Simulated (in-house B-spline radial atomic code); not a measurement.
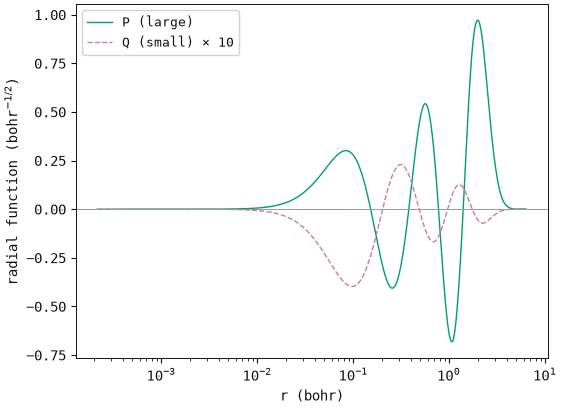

U²⁷⁺ (Z = 92, 65 electrons) in the configuration [Kr] 4d10 4f14 5s2 5p2 7d1 (open shells shared over both j by 2j + 1). The calculation used an in-house B-spline radial code at this level: Dirac-Hartree-Fock, average of configuration, Fermi nucleus, basis-set limit.

The plot shows the large and small radial components of one occupied spinor.

Which spinor (n, l, j) is it?

It is 7d5/2. The spinor has κ = −3: the large component has l = 2 and 4 radial nodes (r = 0.153, 0.382, 0.779 and 1.41 bohr), the small one has l = 3. The small component carries 0.037 % of the norm; ⟨r⟩ = 1.83 bohr and the eigenvalue is −297.7 eV. The nodes of P give n − l − 1 and its extent picks the shell; Q has as many nodes as P for κ < 0 and one more for κ > 0.

Timing: the run behind this took 1.9 s of wall time on one thread (processor not recorded).
